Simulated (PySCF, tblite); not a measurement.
# C₇H₉N: deprotonation, part 4 of 4

tblite 0.8.0 and PySCF 2.14.0. Atoms count from 0. Earlier steps stand in the parts before.

### 23 Geometry optimisation with GFN2-xTB

This step treats C₇H₈N−, `CNC1=CC=C=C[CH-]1`.

What the job is given:

```
{"job": {"kind": "relax", "xc": "GFN2-xTB", "basis": "xTB"}, "charge": -1, "multiplicity": 1}
C      2.639000    -0.139700    -0.400600
N      1.595400     0.481100     0.389900
C      0.280700     0.222700     0.242600
C     -0.227200    -0.482300    -0.882300
C     -1.598000    -0.707400    -1.007700
C     -2.521000    -0.207100    -0.103900
C     -2.029100     0.519400     0.992300
C     -0.657300     0.739700     1.176300
H      3.617900     0.182600    -0.038500
H      2.584600    -1.243200    -0.364900
H      2.530800     0.176400    -1.456400
H      1.873300     0.820300     1.316800
H      0.455400    -0.901700    -1.584200
H     -1.940200    -1.273200    -1.892900
H     -2.735600     0.931100     1.743000
H     -0.315100     1.302600     2.053800
```

Standard output:

```text
step      E/eV     max force
  0    -600.02424    3.889
  1    -600.20799    1.625
  2    -600.26200    0.614
  3    -600.29715    0.594
  4    -600.31807    0.589
  5    -600.33095    0.339
  6    -600.33985    0.221
  7    -600.34884    0.266
  8    -600.35564    0.221
  9    -600.36155    0.259
 10    -600.36702    0.218
 11    -600.37188    0.240
 12    -600.37525    0.173
 13    -600.37708    0.089
 14    -600.37826    0.089
 15    -600.37945    0.133
 16    -600.38072    0.134
 17    -600.38186    0.075
 18    -600.38284    0.079
 19    -600.38379    0.110
 20    -600.38473    0.128
 21    -600.38546    0.075
 22    -600.38597    0.064
 23    -600.38636    0.059
 24    -600.38674    0.082
 25    -600.38709    0.068
 26    -600.38742    0.047
 27    -600.38778    0.069
 28    -600.38817    0.062
 29    -600.38847    0.050
 30    -600.38866    0.041
 31    -600.38882    0.036
 32    -600.38898    0.044
 33    -600.38914    0.034
 34    -600.38927    0.029
 35    -600.38939    0.032
 36    -600.38953    0.038
 37    -600.38973    0.050
 38    -600.38995    0.042
 39    -600.39015    0.033
 40    -600.39035    0.039
 41    -600.39065    0.061
 42    -600.39118    0.091
 43    -600.39199    0.102
 44    -600.39305    0.092
 45    -600.39427    0.078
 46    -600.39550    0.085
 47    -600.39674    0.102
 48    -600.39788    0.086
 49    -600.39836    0.119
 50    -600.39917    0.087
 51    -600.39982    0.066
 52    -600.40136    0.090
 53    -600.40203    0.097
 54    -600.40308    0.110
 55    -600.40409    0.084
 56    -600.40397    0.205
 57    -600.40619    0.147
 58    -600.40757    0.072
 59    -600.40184    0.391
 60    -600.41009    0.100
 61    -600.41122    0.076
 62    -600.40185    0.478
 63    -600.41263    0.061
 64    -600.41340    0.048
 65    -600.41365    0.181
 66    -600.41488    0.042
 67    -600.41524    0.041
 68    -600.41589    0.054
 69    -600.41607    0.029
 70    -600.41621    0.030
 71    -600.41631    0.027
 72    -600.41643    0.022
 73    -600.41652    0.018
 74    -600.41660    0.019
 75    -600.41670    0.021
 76    -600.41681    0.027
 77    -600.41696    0.032
 78    -600.41712    0.025
 79    -600.41732    0.029
 80    -600.41760    0.049
 81    -600.41796    0.049
 82    -600.41823    0.073
 83    -600.41840    0.038
 84    -600.41862    0.028
 85    -600.41886    0.027
 86    -600.41906    0.046
 87    -600.41932    0.053
 88    -600.41952    0.053
 89    -600.41966    0.027
 90    -600.41976    0.018
 91    -600.41983    0.021
 92    -600.41989    0.021
 93    -600.41994    0.020
 94    -600.41999    0.016
 95    -600.42003    0.015
 96    -600.42006    0.013
 97    -600.42009    0.010
 98    -600.42011    0.009
```

The steps of the relaxation: (not every step is listed)

```
step  energy from step 0 (eV)  largest force (eV/Å)
   0                   0.0000                3.8893
   1                  -0.1838                1.6253
   2                  -0.2378                0.6144
   3                  -0.2729                0.5938
   4                  -0.2938                0.5890
   5                  -0.3067                0.3387
   6                  -0.3156                0.2214
   7                  -0.3246                0.2664
   8                  -0.3314                0.2210
  16                  -0.3565                0.1342
  24                  -0.3625                0.0821
  32                  -0.3647                0.0436
  40                  -0.3661                0.0388
  48                  -0.3736                0.0860
  56                  -0.3797                0.2051
  64                  -0.3892                0.0484
  72                  -0.3922                0.0220
  80                  -0.3934                0.0488
  88                  -0.3953                0.0529
  93                  -0.3957                0.0200
  94                  -0.3958                0.0163
  95                  -0.3958                0.0149
  96                  -0.3958                0.0126
  97                  -0.3958                0.0105
  98                  -0.3959                0.0088
```

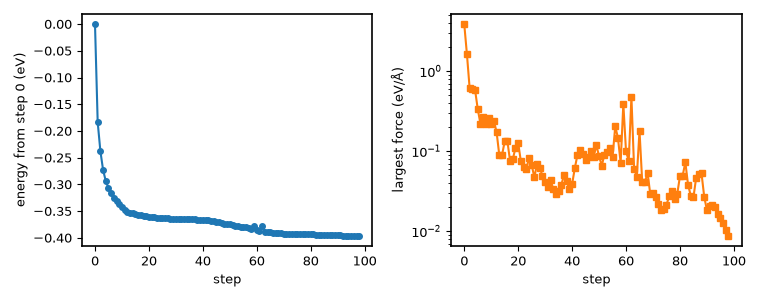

Energy and largest force along the relaxation.

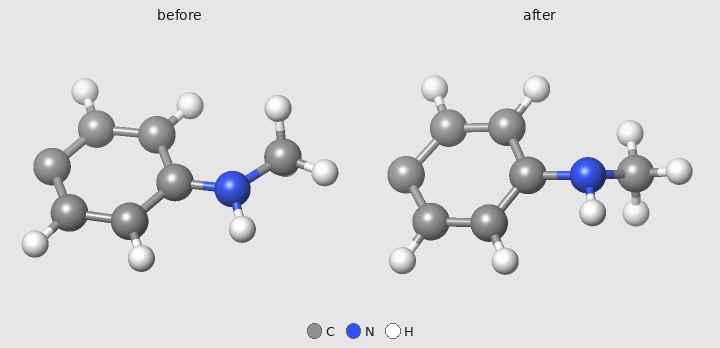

Before and after, at one scale.

Distances of close pairs at the start and the end, largest changes first:

```
  bond  before (Å)  after (Å)  change (Å)
 N1–C2       1.348      1.443      +0.095
 C2–C7       1.421      1.387      -0.034
 C2–C3       1.421      1.387      -0.034
 C4–C5       1.385      1.416      +0.030
C3–H12       1.065      1.092      +0.027
C0–H10       1.107      1.090      -0.018
 C6–C7       1.402      1.388      -0.014
C6–H14       1.110      1.098      -0.012
```

The next job starts from the end point, and lists it.

### 24 Infrared spectrum with GFN2-xTB

What the job is given:

```
{"job": {"kind": "ir", "xc": "GFN2-xTB", "basis": "xTB"}, "charge": -1, "multiplicity": 1}
C      2.588553    -0.272740    -0.129781
N      1.638023     0.807291     0.027697
C      0.255121     0.395539     0.014922
C     -0.304022    -0.193593    -1.109870
C     -1.643741    -0.554631    -1.099889
C     -2.546584    -0.375187    -0.024334
C     -1.897579     0.241547     1.071053
C     -0.560997     0.611431     1.115224
H      3.603987     0.136341    -0.161840
H      2.545923    -1.030864     0.673638
H      2.389269    -0.779293    -1.073828
H      1.814892     1.289835     0.908182
H      0.319112    -0.363944    -1.990277
H     -2.028286    -1.019592    -2.017848
H     -2.489593     0.444799     1.973596
H     -0.130611     1.084188     2.006463
```

Standard output:

```text
mode    cm-1     km/mol
  1      65.2      3.55
  2     140.1      2.28
  3     183.4      0.87
  4     275.7      3.36
  5     288.9      1.17
  6     382.6      7.03
  7     464.8      1.77
  8     526.4      0.50
  9     598.2      0.70
 10     639.4      2.29
 11     740.1      5.23
 12     769.3     65.63
 13     844.9      5.09
 14     849.9     54.34
 15     889.2      0.84
 16     919.1      0.06
 17     975.0      0.53
 18    1032.7      6.24
 19    1074.0      5.09
 20    1099.7     23.56
 21    1121.2     12.91
 22    1141.7     15.30
 23    1199.2     27.23
 24    1233.9     14.40
 25    1239.2     52.16
 26    1297.0     14.25
 27    1348.4     18.88
 28    1397.6     17.50
 29    1410.3     13.75
 30    1443.8      0.04
 31    1495.0      5.76
 32    1507.1      0.21
 33    1545.8      9.03
 34    1550.6     10.73
 35    2783.2    153.92
 36    2828.6    133.83
 37    2840.2    530.52
 38    2861.7    456.29
 39    2905.4    200.83
 40    2930.9    143.66
 41    3006.6     40.80
 42    3293.3     46.13
ZPE 329.809  H(298)-E 352.114  G(298)-E 246.864 kJ/mol  S 353.01 J/(mol K)
```

Which atoms move in the most intense modes:

```
cm⁻¹  km/mol                      atoms
 769    65.6  N1 24 %, C6 17 %, C4 17 %
 850    54.3          H11 55 %, N1 10 %
2783   153.9                    H9 92 %
2829   133.8         H14 46 %, H15 45 %
2840   530.5         H13 78 %, H15 11 %
2862   456.3         H14 45 %, H15 36 %
2905   200.8                   H12 84 %
2931   143.7                    H8 92 %
```

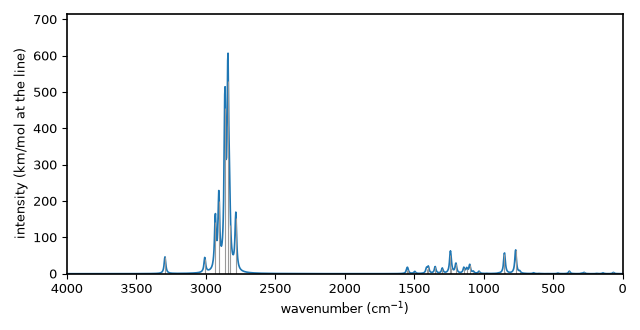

The infrared spectrum from these modes, unscaled. Lines are broadened to a width of 14 cm⁻¹ (Lorentzian).

### 25 Optimising the geometry at PBE0-D3(BJ)/ma-def2-SVP

This step treats C₇H₈N−, `CNC1=CC=C=C[CH-]1`.

The job, as its differences from that of step 24:

```diff
@@ -1,2 +1,2 @@
-{"job": {"kind": "ir", "xc": "GFN2-xTB", "basis": "xTB"}, "charge": -1, "multiplicity": 1}
+{"job": {"xc": "PBE0", "basis": "ma-def2-SVP", "d3": "d3bj", "grid": 1, "kind": "geom"}, "charge": -1, "multiplicity": 1}
 C      2.588553    -0.272740    -0.129781
```

Standard output:

```text
step   0  E = -325.65027392  max force = 0.020991
step   1  E = -325.65185510  max force = 0.001488
step   2  E = -325.65191727  max force = 0.000386
step   3  E = -325.65204406  max force = 0.000971
step   4  E = -325.65238517  max force = 0.002755
step   5  E = -325.65130637  max force = 0.005972
step   6  E = -325.65246506  max force = 0.003892
step   7  E = -325.65280466  max force = 0.001257
step   8  E = -325.65288679  max force = 0.001079
step   9  E = -325.65289898  max force = 0.000240
optimisation converged
```

Run time: 2.5 min. Hardware: 1 thread of Intel Xeon Platinum 8488C, shared host.

Along the way: (the energy doesn't fall at every step)

```
step  energy from step 0 (eV)  largest force component (eV/Å)
   0                   0.0000                          1.0794
   1                  -0.0430                          0.0765
   2                  -0.0447                          0.0198
   3                  -0.0482                          0.0499
   4                  -0.0575                          0.1417
   5                  -0.0281                          0.3071
   6                  -0.0596                          0.2001
   7                  -0.0689                          0.0646
   8                  -0.0711                          0.0555
   9                  -0.0714                          0.0123
```

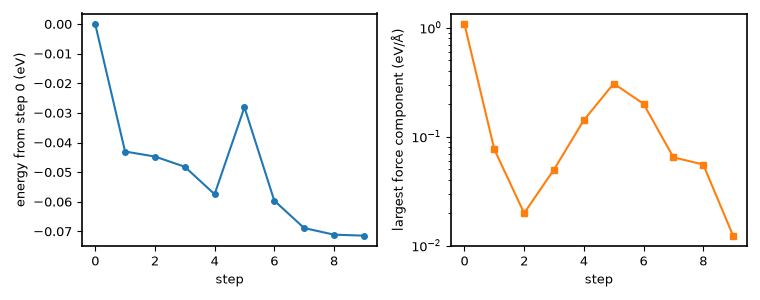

Energy and force, step by step.

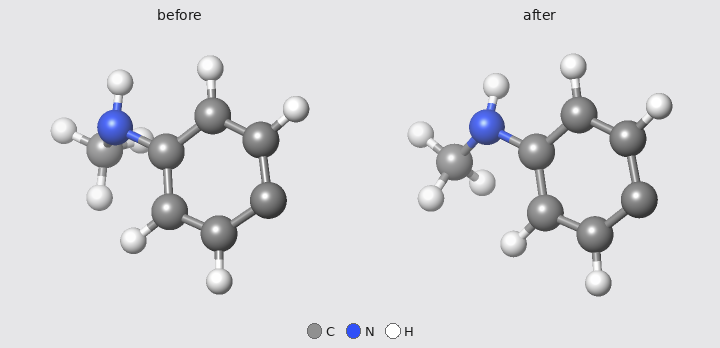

The geometry before (left) and after (right).

Close pairs (by a distance rule), those that changed most:

```
  bond  before (Å)  after (Å)  change (Å)
 N1–C2       1.443      1.416      -0.027
 C3–C4       1.388      1.409      +0.022
 C2–C7       1.387      1.402      +0.016
 C6–C7       1.388      1.402      +0.014
 C0–N1       1.447      1.434      -0.014
C0–H10       1.090      1.103      +0.013
 C2–C3       1.387      1.399      +0.012
 C0–H9       1.105      1.113      +0.008
```

The end geometry stands in the next job.

```
                         at the end point                value
  point group (found at 0.08 Å tolerance)                   C1
rotational constants (GHz, main isotopes)  5.071, 1.535, 1.195
```

### 26 Single point (C7H8N−, CNC1=CC=C=C[CH-]1, multiplicity 1): wB97X-D3(BJ)/ma-def2-TZVP

Geometry: PBE0-D3(BJ)/ma-def2-SVP.

What the job is given:

```
{"job": {"kind": "sp", "xc": "wB97X", "basis": "ma-def2-TZVP", "d3": "d3bj", "grid": 2}, "charge": -1, "multiplicity": 1}
C      2.593143    -0.017436    -0.544873
N      1.622998     0.713586     0.216664
C      0.266276     0.309565     0.179755
C     -0.271592    -0.463516    -0.855333
C     -1.640096    -0.799500    -0.846035
C     -2.571302    -0.430376     0.148208
C     -1.960453     0.342648     1.166466
C     -0.608121     0.710252     1.200300
H      3.602800     0.356372    -0.311233
H      2.575271    -1.116028    -0.365789
H      2.434730     0.130416    -1.626600
H      1.923029     0.889099     1.168166
H      0.367974    -0.807494    -1.677369
H     -1.978416    -1.409288    -1.702122
H     -2.570987     0.698952     2.014710
H     -0.213809     1.321830     2.026981
```

Standard output:

```text
coarse grid: 13624 points
cycle   1  E = -326.4296232244  dE =  1.570e+00  |g| = 5.705e-01  |ddm| = 4.897e+00
cycle   2  E = -326.4380762070  dE = -8.453e-03  |g| = 6.081e-01  |ddm| = 2.011e+01
cycle   3  E = -326.5444458667  dE = -1.064e-01  |g| = 8.237e-02  |ddm| = 1.818e+01
cycle   4  E = -326.5464367681  dE = -1.991e-03  |g| = 4.798e-02  |ddm| = 8.472e-01
cycle   5  E = -326.5471291801  dE = -6.924e-04  |g| = 7.681e-03  |ddm| = 5.337e-01
cycle   6  E = -326.5471859593  dE = -5.678e-05  |g| = 3.894e-03  |ddm| = 2.798e-01
cycle   7  E = -326.5471967531  dE = -1.079e-05  |g| = 1.609e-03  |ddm| = 1.014e-01
cycle   8  E = -326.5471991210  dE = -2.368e-06  |g| = 4.627e-04  |ddm| = 5.082e-02
final grid: 132424 points
cycle   9  E = -326.5206452983  dE = -5.860e-05  |g| = 2.805e-03  |ddm| = 1.636e-01
cycle  10  E = -326.5206468932  dE = -1.595e-06  |g| = 1.666e-03  |ddm| = 1.965e-02
cycle  11  E = -326.5206475405  dE = -6.473e-07  |g| = 3.173e-04  |ddm| = 7.452e-03
cycle  12  E = -326.5206475805  dE = -4.000e-08  |g| = 1.211e-04  |ddm| = 4.022e-03
cycle  13  E = -326.5206475850  dE = -4.499e-09  |g| = 4.106e-05  |ddm| = 1.224e-03
converged SCF energy = -326.5206475850
```

Wall time 39 s (1 thread of Intel Xeon Platinum 8488C, shared host); peak memory 1.5 GiB.

### 27 Deprotonation: wB97X-D3(BJ)/ma-def2-TZVP

This step combines the energies above: geometries from PBE0-D3(BJ)/ma-def2-SVP, zero-point and thermal terms from GFN2-xTB.

What the job is given:

```
{"job": {"kind": "ac", "geom": {"xc": "PBE0", "basis": "ma-def2-SVP", "d3": "d3bj", "grid": 1}, "level": {"xc": "wB97X", "basis": "ma-def2-TZVP", "d3": "d3bj"}}, "charge": 0, "multiplicity": 1}
C      2.622724    -0.133618    -0.395327
N      1.606166     0.472421     0.412930
C      0.263213     0.230285     0.239455
C     -0.224742    -0.496931    -0.861713
C     -1.594762    -0.703582    -1.019087
C     -2.510030    -0.205395    -0.095086
C     -2.029496     0.513608     1.003294
C     -0.668779     0.730718     1.171285
H      3.608886     0.189413    -0.037290
H      2.593973    -1.240482    -0.370203
H      2.537671     0.180329    -1.449577
H      1.881706     0.826983     1.316902
H      0.466554    -0.904078    -1.600836
H     -1.947587    -1.271244    -1.884070
H     -3.580825    -0.373727    -0.224506
H     -2.728080     0.914165     1.742448
H     -0.308751     1.300649     2.032805
```

Output (the driver's rows laid out field by field):

```text
deprotonation site by site, wB97X-D3(BJ)/ma-def2-TZVP // PBE0-D3(BJ)/ma-def2-SVP

row 1
  formula                 C7H8N
  charge                  -1
  multiplicity            1
  smiles                  C[N-]c1ccccc1
  kept                    yes
  pieces                  1
  point_group             Cs
  atom                    1
  element                 N
  electronic              1580.76
  enthalpy                1547.4
  free_energy             1516.72
  vertical_detachment_ev  1.546
  share_gas               1.0

row 2
  formula                 C7H8N
  charge                  -1
  multiplicity            1
  smiles                  [CH2-]Nc1ccccc1
  kept                    yes
  pieces                  1
  point_group             C1
  atom                    0
  element                 C
  electronic              1733.86
  enthalpy                1697.21
  free_energy             1665.18
  vertical_detachment_ev  0.393
  share_gas               9.793e-27

row 3
  formula                 C7H8N
  charge                  -1
  multiplicity            1
  smiles                  CNc1[c-]cccc1
  kept                    yes
  pieces                  1
  point_group             C1
  atom                    3
  element                 C
  electronic              1717.7
  enthalpy                1681.55
  free_energy             1649.26
  share_gas               6.026e-24

row 4
  formula                 C7H8N
  charge                  -1
  multiplicity            1
  smiles                  CN[C-]1C=C=CC=C1
  kept                    yes
  pieces                  1
  point_group             C1
  atom                    4
  element                 C
  electronic              1733.2
  enthalpy                1698.94
  free_energy             1665.75
  share_gas               7.782e-27

row 5
  formula                 C7H8N
  charge                  -1
  multiplicity            1
  smiles                  CNC1=CC=C=C[CH-]1
  kept                    yes
  pieces                  1
  point_group             C1
  atom                    5
  element                 C
  electronic              1739.87
  enthalpy                1705.67
  free_energy             1672.71
  share_gas               4.696e-28
```

It took 17 min on 1 thread of Intel Xeon Platinum 8488C, shared host; peak memory 1.5 GiB.

Some single points behind these values are not shown above.

Energy needed to remove a proton (kJ/mol, gas phase, 298 K for the thermal columns):

```
site            product  electronic  enthalpy  free energy
  N1      C[N-]c1ccccc1      1580.8    1547.4       1516.7
  C0    [CH2-]Nc1ccccc1      1733.9    1697.2       1665.2
  C3      CNc1[c-]cccc1      1717.7    1681.5       1649.3
  C4   CN[C-]1C=C=CC=C1      1733.2    1698.9       1665.8
  C5  CNC1=CC=C=C[CH-]1      1739.9    1705.7       1672.7
```

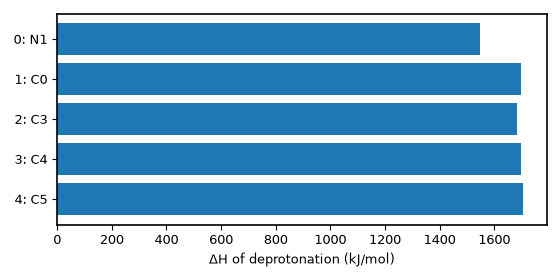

Energy needed to remove a proton, as enthalpies.

### 28 Summary of results

What follows sums up all 4 parts.

| quantity | value |
| --- | --- |
| strongest single infrared mode (GFN2-xTB) | 1503 cm⁻¹, 155 km/mol |
| zero-point energy (GFN2-xTB) | 88.5 kcal/mol |
| point group | C1 |
| rotational constants (main isotopes) | 4.99, 1.52, 1.17 GHz |
| ΔH of deprotonation, N1 (wB97X-D3(BJ)/ma-def2-TZVP) | 1547.4 kJ/mol |
| ΔH of deprotonation, C0 (wB97X-D3(BJ)/ma-def2-TZVP) | 1697.2 kJ/mol |
| ΔH of deprotonation, C3 (wB97X-D3(BJ)/ma-def2-TZVP) | 1681.5 kJ/mol |
| ΔH of deprotonation, C4 (wB97X-D3(BJ)/ma-def2-TZVP) | 1698.9 kJ/mol |
| ΔH of deprotonation, C5 (wB97X-D3(BJ)/ma-def2-TZVP) | 1705.7 kJ/mol |

What this shows: All 45 modes are real, so the xTB geometry is a minimum. Unscaled tight-binding wavenumbers are off by several per cent, some by more. Its intensities can rank the bands wrongly. Over 4 steps the energy fell by 0.048 eV; of the close pairs, C3–H12 changed most, 1.078 to 1.091 Å (PBE0/ma-def2-SVP). No frequency check was run at this level, so the end point may be a saddle. At wB97X-D3(BJ)/ma-def2-TZVP the ΔH of deprotonation runs from 1547.4 kJ/mol (N1) to 1705.7 kJ/mol (C5).
